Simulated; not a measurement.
Geometry relaxation of Ga4N5 (part 1 of 3)

- system: Ga4N5 (slab, 9 atoms in the cell)
- method: DFT PBE+D3(BJ), scalar-relativistic, plane waves, PAW, PAW set soft_1, spin-polarised

The input holds or restrains some coordinates. Forces given for the steps count only the free coordinates. Figures and captions count atoms from 1; the log counts them from 0 in places.

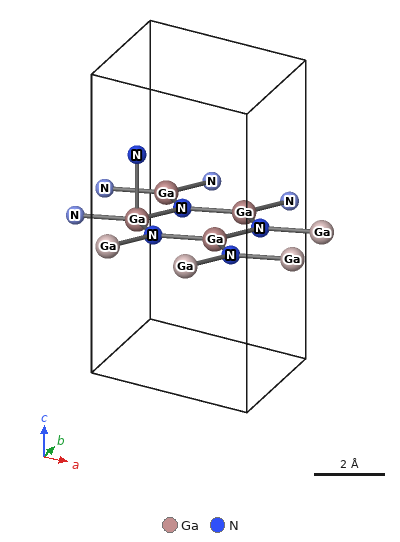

The input geometry (ball-and-stick view of the cell of the calculation, with the vacuum cut short, seen slightly off an axis; neighbours outside the cell are drawn fainter). An atom can appear more than once, as a periodic image.

## Input
```yaml
crystal:
  lattice:
    - [6.4131457476, 0.0, 0.0]
    - [-3.2065728738, 5.5539471356, 0.0]
    - [0.0, 0.0, 15.5]
  atoms:
    - { symbol: Ga, position: [0.1666666667, 0.3333333333, 0.2580645161] }
    - { symbol: Ga, position: [0.1666666667, 0.8333333333, 0.2580645161] }
    - { symbol: Ga, position: [0.6666666667, 0.3333333333, 0.2580645161] }
    - { symbol: Ga, position: [0.6666666667, 0.8333333333, 0.2580645161] }
    - { symbol: "N", position: [0.3333333333, 0.1666666667, 0.2580645161] }
    - { symbol: "N", position: [0.3333333333, 0.6666666667, 0.2580645161] }
    - { symbol: "N", position: [0.8333333333, 0.1666666667, 0.2580645161] }
    - { symbol: "N", position: [0.8333333333, 0.6666666667, 0.2580645161] }
    - { symbol: "N", position: [0.1666666667, 0.3333333333, 0.3832258065], spin: 3.0 }
basis:
  ecutwfc: 420
kpoints:
  mp_grid: { grid: [6, 6, 1] }
hamiltonian:
  xc: pbe
  pseudopotentials: { kind: paw, paw: { folder: soft_1 } }
  dispersion: d3bj
scf:
  occupations: { method: gaussian, width: 0.05 }
output:
  forces: true
  eigenvalues: true
  populations: true
magnetization:
  spin_polarized: true
relax:
  adjacent_minimum: "off"
  f_tol: 0.025
  max_steps: 16
  constraints: [{ sites: [0, 1, 2, 3, 4, 5, 6, 7] }, { sites: [8], fix: xy }]
efield:
  axis: 3
  dipole_correction: true
  ramp_width: 0.04
```

Run on 2 threads of Intel Xeon (Sapphire Rapids), 32 GiB of memory available, shared host.

Launch command:
```bash
dft run input.yaml --threads 2 --pin off --max-ram 6144MiB --backend cpu --events-out ev --progress --plain --runs-dir out
```

## Output
```
Engine: dft, x86_64-unknown-linux-gnu
Pseudopotentials: kind: paw
Pseudopotential: Ga, paw, valence charge 13, recommended cutoff 420 eV (normal), [file]
Pseudopotential: N, paw, valence charge 5, recommended cutoff 420 eV (normal), [file]
Functional definition: PBE
  parameter kappa = 0.804
  parameter beta = 0.06672455060314922
  exchange = pbe_x(kappa = kappa, mu = beta*pi^2/3)
  correlation = pbe_c(beta = beta)
Crystal: 9 atoms, lattice volume = 552.083 Å³
Basis set: ecut = 420 eV, 10863 PW (Γ), exchange–correlation on 90×90×216 points (8 copies of the dense FFT grid, shifted against one another)
Bands: 49, of which v1, the nominal top of the filled ones, is band 39 counted from 1 (38 counted from 0)
Symmetry: 6 space group operations
k-points: 7 of 36 (time reversal used)
Non-local potential: Ga, projectors of the file, l = 0: 2, l = 1: 2, l = 2: 3, l = 3: 1
Non-local potential: N, projectors of the file, l = 0: 2, l = 1: 2, l = 2: 1
PAW form: soft (Blöchl's): semilocal exchange-correlation on the pseudo side does not see the compensation charge
PAW one-centre angular grid: Ga, 590 points (default); XC on 64 Gauss nodes
PAW one-centre angular grid: N, 110 points (default); XC on 64 Gauss nodes
Initial density: superposition of atomic densities (neutral atoms: chi_scale 0, normalization atom)
Starting moments: Σ|m| = 3 μB on 1 of 9 sites
Initial wavefunctions: pseudopotential atomic-orbital guess
Functional: x = pbe(κ = 0.804, μ = 0.2195149727645171), c = pbe(β = 0.06672455060314922)
SCF iter   1: F=—  HF=-17059.165495 eV  |F-HF|=—  |Δ(HF+E_count)|=         —  Δρ=3.92e-2 (↑3.92e-2 ↓3.71e-2)  dr2=4.15e1  dr2_m=4.73e-2  M=3.000 μB ∫|m|=3.007 μB  β_m=0.30  ethr=3.10e-3  p=0.000 e·Å  D=4.29e-6 V/Å  ΔV_dip=-0.00 eV  dr2_dipole=8.89e-3  V_vac-E_F(+/−)=8.35/8.35 eV  ⟨swp⟩=7.3  Hψ=3020  notcnv=0  defer=1
efield: sawtooth ramp at fractional position 0.8006 (placed from the atoms, in the widest stretch of the axis that holds none; the zero of the levels goes with the place), width 0.0400; the density the first Hamiltonian is built on has a dipole p = 0.000 e·Å; the dipole correction subtracts the counter field D = 4.29e-6 V/Å, which shifts the + side's vacuum level by -0.00 eV against the − side's; the planar-averaged density in the ramp window peaks in size at 6.2e-6 e/Å³
preconditioner: auto → Resta (q_TF=auto, 1.965 Å⁻¹)  ε∞=1.9  [insulator: Δε(μ)=2.467 eV  Ē_g=14.946 eV  σ=0.050 eV  W_gap=1.00  n_scr=56 (ndim 8)  ℏωp=13.9 eV  f_vac=0.685  D(μ)=0.00/eV (n_scr^D=0)  ε∞_Penn≈1.9  vacuum switching on, ρ_ref=1.6e-2 e/Å³]
spin=Collinear: Resta preconditioning applied to the charge; magnetization (m = ρ↑ − ρ↓) channel mixes plain (no charge-response kernel on spin).
SCF iter   2: F=—  HF=-17048.783586 eV  |F-HF|=—  |Δ(HF+E_count)|=    1.04e1  Δρ=1.37e-2 (↑1.28e-2 ↓1.37e-2)  dr2=3.23e0  dr2_m=1.50e-1  M=3.000 μB ∫|m|=3.022 μB  β_m=0.30  ethr=3.10e-3  p=0.039 e·Å  D=1.28e-2 V/Å  ΔV_dip=-0.20 eV  dr2_dipole=4.76e-2  V_vac-E_F(+/−)=6.59/6.79 eV  ⟨swp⟩=3.1  Hψ=1589  notcnv=0  defer=59  κ⁻¹=1.0e0(r=1)
SCF iter   3: F=—  HF=-17048.267949 eV  |F-HF|=—  |Δ(HF+E_count)|=   5.16e-1  Δρ=9.12e-3 (↑8.05e-3 ↓9.12e-3)  dr2=7.42e-1  dr2_m=7.82e-2  M=3.000 μB ∫|m|=3.027 μB  β_m=0.30  ethr=3.10e-3  p=-0.089 e·Å  D=-2.91e-2 V/Å  ΔV_dip=0.45 eV  dr2_dipole=1.67e-3  V_vac-E_F(+/−)=6.09/5.64 eV  ⟨swp⟩=2.3  Hψ=1027  notcnv=0  defer=59  κ⁻¹=2.6e-2(r=2)
SCF iter   4: F=—  HF=-17048.244063 eV  |F-HF|=—  |Δ(HF+E_count)|=   2.39e-2  Δρ=5.49e-3 (↑4.88e-3 ↓5.49e-3)  dr2=2.01e-1  dr2_m=4.81e-2  M=3.000 μB ∫|m|=3.032 μB  β_m=0.30  ethr=9.63e-4  p=-0.131 e·Å  D=-4.30e-2 V/Å  ΔV_dip=0.67 eV  dr2_dipole=1.11e-5  V_vac-E_F(+/−)=5.82/5.15 eV  ⟨swp⟩=2.1  Hψ=829  notcnv=0  defer=59  κ⁻¹=2.9e-3(r=3)
SCF iter   5: F=—  HF=-17048.261447 eV  |F-HF|=—  |Δ(HF+E_count)|=   1.74e-2  Δρ=2.75e-3 (↑2.75e-3 ↓2.53e-3)  dr2=7.39e-3  dr2_m=3.26e-2  M=3.000 μB ∫|m|=3.038 μB  β_m=0.30  ethr=2.61e-4  p=-0.154 e·Å  D=-5.04e-2 V/Å  ΔV_dip=0.78 eV  dr2_dipole=4.11e-5  V_vac-E_F(+/−)=5.62/4.84 eV  ⟨swp⟩=2.6  Hψ=914  notcnv=0  defer=59  κ⁻¹=4.3e-4(r=4)
SCF iter   6: F=—  HF=-17048.276157 eV  |F-HF|=—  |Δ(HF+E_count)|=   1.47e-2  Δρ=2.20e-3 (↑2.03e-3 ↓2.20e-3)  dr2=3.55e-3  dr2_m=2.20e-2  M=3.000 μB ∫|m|=3.045 μB  β_m=1.20  ethr=9.60e-6  p=-0.160 e·Å  D=-5.24e-2 V/Å  ΔV_dip=0.81 eV  dr2_dipole=3.98e-4  V_vac-E_F(+/−)=5.63/4.82 eV  ⟨swp⟩=2.0  Hψ=1064  notcnv=0  defer=59
Mixer restart at iter 6: flushing history
spin-set hold released at iteration 6 (site moments contracting): the magnetisation degrees of freedom join the quasi-Newton model from the next iteration; the mixer history was flushed
SCF iter   7: F=—  HF=-17048.295801 eV  |F-HF|=—  |Δ(HF+E_count)|=   1.96e-2  Δρ=9.48e-4 (↑3.64e-4 ↓9.48e-4)  dr2=1.62e-2  dr2_m=9.35e-4  M=3.000 μB ∫|m|=3.070 μB  β_m=1.20  ethr=4.61e-6  p=-0.170 e·Å  D=-5.56e-2 V/Å  ΔV_dip=0.86 eV  dr2_dipole=1.81e-3  V_vac-E_F(+/−)=5.71/4.85 eV  ⟨swp⟩=2.3  Hψ=1203  notcnv=0  defer=59  κ⁻¹=1.0e0(r=1)
density mixer auto → broyden: gapped, with many states about μ (density of states about μ 0.32 of a free-electron gas's, 56 screened modes)
SCF iter   8: F=—  HF=-17048.293868 eV  |F-HF|=—  |Δ(HF+E_count)|=   1.93e-3  Δρ=3.84e-4 (↑3.84e-4 ↓3.10e-4)  dr2=2.72e-3  dr2_m=3.42e-5  M=3.000 μB ∫|m|=3.076 μB  β_m=1.20  ethr=4.61e-6  p=-0.183 e·Å  D=-6.01e-2 V/Å  ΔV_dip=0.93 eV  dr2_dipole=2.17e-4  V_vac-E_F(+/−)=5.75/4.82 eV  ⟨swp⟩=2.0  Hψ=1027  notcnv=0  defer=59  κ⁻¹=3.6e-1(r=2)
SCF iter   9: F=—  HF=-17048.294396 eV  |F-HF|=—  |Δ(HF+E_count)|=   5.27e-4  Δρ=2.27e-4 (↑2.15e-4 ↓2.27e-4)  dr2=7.01e-4  dr2_m=2.52e-6  M=3.000 μB ∫|m|=3.077 μB  β_m=1.20  ethr=3.54e-6  p=-0.189 e·Å  D=-6.20e-2 V/Å  ΔV_dip=0.96 eV  dr2_dipole=8.86e-6  V_vac-E_F(+/−)=5.77/4.80 eV  ⟨swp⟩=1.1  Hψ=631  notcnv=0  defer=59  κ⁻¹=1.1e-2(r=3)
SCF iter  10: F=—  HF=-17048.294924 eV  |F-HF|=—  |Δ(HF+E_count)|=   5.28e-4  Δρ=9.76e-5 (↑6.75e-5 ↓9.76e-5)  dr2=1.92e-4  dr2_m=4.60e-6  M=3.000 μB ∫|m|=3.079 μB  β_m=1.20  ethr=9.10e-7  p=-0.193 e·Å  D=-6.32e-2 V/Å  ΔV_dip=0.98 eV  dr2_dipole=1.18e-5  V_vac-E_F(+/−)=5.78/4.80 eV  ⟨swp⟩=2.0  Hψ=1007  notcnv=0  defer=59  κ⁻¹=2.7e-3(r=4)
SCF iter  11: F=—  HF=-17048.295026 eV  |F-HF|=—  |Δ(HF+E_count)|=   1.02e-4  Δρ=2.88e-5 (↑2.75e-5 ↓2.88e-5)  dr2=1.25e-5  dr2_m=1.08e-7  M=3.000 μB ∫|m|=3.080 μB  β_m=1.20  ethr=2.49e-7  p=-0.196 e·Å  D=-6.41e-2 V/Å  ΔV_dip=0.99 eV  dr2_dipole=2.37e-7  V_vac-E_F(+/−)=5.79/4.80 eV  ⟨swp⟩=2.0  Hψ=968  notcnv=0  defer=59  κ⁻¹=3.3e-4(r=5)
SCF iter  12: F=-17048.295044 eV  HF=-17048.295041 eV  |F-HF|=2.56e-6  |Δ(HF+E_count)|=   1.52e-5  Δρ=1.49e-5 (↑1.41e-5 ↓1.49e-5)  dr2=3.04e-6  dr2_m=5.79e-8  M=3.000 μB ∫|m|=3.080 μB  ethr=1.63e-8  p=-0.195 e·Å  D=-6.41e-2 V/Å  ΔV_dip=0.99 eV  dr2_dipole=3.40e-8  V_vac-E_F(+/−)=5.79/4.80 eV  ⟨swp⟩=16.1  Hψ=3357  notcnv=0
SCF 1 converged in 12 iterations: F = -17048.295044 eV  dr2 = 3.04e-6
  greatest PAW one-centre occupation: 0.996 electrons in one spin orbital (limit 2), on the Ga atom at site 0 (counted from 0), in its partial waves of l = 2
relax step   1: F+E_penalty+E_count = -17048.29504381 eV  Δ(F+E_penalty+E_count) = +0.000e0 eV  max|allowed force component| = 2.056e0 eV/Å  Δτ_max = 0.0000 Å  (12 SCF iters, dr2 threshold 1.56e-5 eV, accepted)
Initial density: handed on by an earlier stage of this run
Starting moments: Σ|m| = 3 μB on 1 of 9 sites; this step starts from the density that it was given
Initial wavefunctions: those handed on with the density
iter 1 solved again at ethr=3.96e-5 eV; its pass at ethr=3.10e-3 eV (dr2=3.05e-2 eV) is discarded
SCF iter   1: F=—  HF=-17048.420590 eV  |F-HF|=—  |Δ(HF+E_count)|=         —  Δρ=1.88e-3 (↑6.55e-4 ↓1.88e-3)  dr2=2.95e-2  dr2_m=5.58e-3  M=3.000 μB ∫|m|=3.089 μB  β_m=1.20  ethr=3.96e-5  p=-0.195 e·Å  D=-6.41e-2 V/Å  ΔV_dip=0.99 eV  dr2_dipole=1.21e-3  V_vac-E_F(+/−)=5.74/4.74 eV  ⟨swp⟩=1.6  Hψ=1795  notcnv=0  defer=59
efield: sawtooth ramp at fractional position 0.8006 (handed on by an earlier solve), width 0.0400; the density the first Hamiltonian is built on has a dipole p = -0.195 e·Å; the dipole correction subtracts the counter field D = -6.41e-2 V/Å, which shifts the + side's vacuum level by +0.99 eV against the − side's; the planar-averaged density in the ramp window peaks in size at 5.7e-6 e/Å³
preconditioner: auto → Resta (q_TF=auto, 1.965 Å⁻¹)  ε∞=1.9  [insulator: Δε(μ)=0.967 eV  Ē_g=14.427 eV  σ=0.050 eV  W_gap=1.00  n_scr=56 (ndim 8)  ℏωp=13.9 eV  f_vac=0.719  D(μ)=0.00/eV (n_scr^D=0)  ε∞_Penn≈1.9  vacuum switching on, ρ_ref=1.5e-2 e/Å³]
spin=Collinear: Resta preconditioning applied to the charge; magnetization (m = ρ↑ − ρ↓) channel mixes plain (no charge-response kernel on spin).
SCF iter   2: F=—  HF=-17048.420840 eV  |F-HF|=—  |Δ(HF+E_count)|=   2.50e-4  Δρ=5.16e-4 (↑5.16e-4 ↓4.51e-4)  dr2=2.73e-3  dr2_m=3.28e-4  M=3.000 μB ∫|m|=3.079 μB  β_m=1.20  ethr=3.83e-5  p=-0.180 e·Å  D=-5.89e-2 V/Å  ΔV_dip=0.91 eV  dr2_dipole=1.08e-5  V_vac-E_F(+/−)=5.71/4.79 eV  ⟨swp⟩=2.3  Hψ=1025  notcnv=0  defer=59  κ⁻¹=1.0e0(r=1)
density mixer auto → broyden: gapped, with many states about μ (density of states about μ 0.27 of a free-electron gas's, 56 screened modes)
SCF iter   3: F=—  HF=-17048.421590 eV  |F-HF|=—  |Δ(HF+E_count)|=   7.50e-4  Δρ=3.52e-4 (↑2.79e-4 ↓3.52e-4)  dr2=1.51e-3  dr2_m=3.76e-5  M=3.000 μB ∫|m|=3.080 μB  β_m=1.20  ethr=3.55e-6  p=-0.181 e·Å  D=-5.94e-2 V/Å  ΔV_dip=0.92 eV  dr2_dipole=1.22e-4  V_vac-E_F(+/−)=5.73/4.81 eV  ⟨swp⟩=2.0  Hψ=955  notcnv=0  defer=59  κ⁻¹=3.7e-2(r=2)
SCF iter   4: F=—  HF=-17048.421600 eV  |F-HF|=—  |Δ(HF+E_count)|=   9.54e-6  Δρ=2.13e-4 (↑1.88e-4 ↓2.13e-4)  dr2=5.73e-4  dr2_m=1.66e-5  M=3.000 μB ∫|m|=3.082 μB  β_m=1.20  ethr=1.96e-6  p=-0.187 e·Å  D=-6.14e-2 V/Å  ΔV_dip=0.95 eV  dr2_dipole=4.08e-6  V_vac-E_F(+/−)=5.75/4.80 eV  ⟨swp⟩=2.0  Hψ=913  notcnv=0  defer=59  κ⁻¹=1.5e-2(r=3)
SCF iter   5: F=-17048.421632 eV  HF=-17048.421633 eV  |F-HF|=3.69e-7  |Δ(HF+E_count)|=   3.29e-5  Δρ=9.34e-5 (↑7.44e-5 ↓9.34e-5)  dr2=7.36e-5  dr2_m=3.02e-6  M=3.000 μB ∫|m|=3.081 μB  ethr=1.30e-7  p=-0.188 e·Å  D=-6.17e-2 V/Å  ΔV_dip=0.96 eV  dr2_dipole=3.22e-6  V_vac-E_F(+/−)=5.75/4.80 eV  ⟨swp⟩=12.4  Hψ=3283  notcnv=0
SCF 2 converged in 5 iterations: F = -17048.421632 eV  dr2 = 7.36e-5
relax step   2: F+E_penalty+E_count = -17048.42163216 eV  Δ(F+E_penalty+E_count) = -1.266e-1 eV  max|allowed force component| = 1.259e0 eV/Å  Δτ_max = 0.0776 Å  (5 SCF iters, dr2 threshold 1.00e-4 eV, accepted)
```
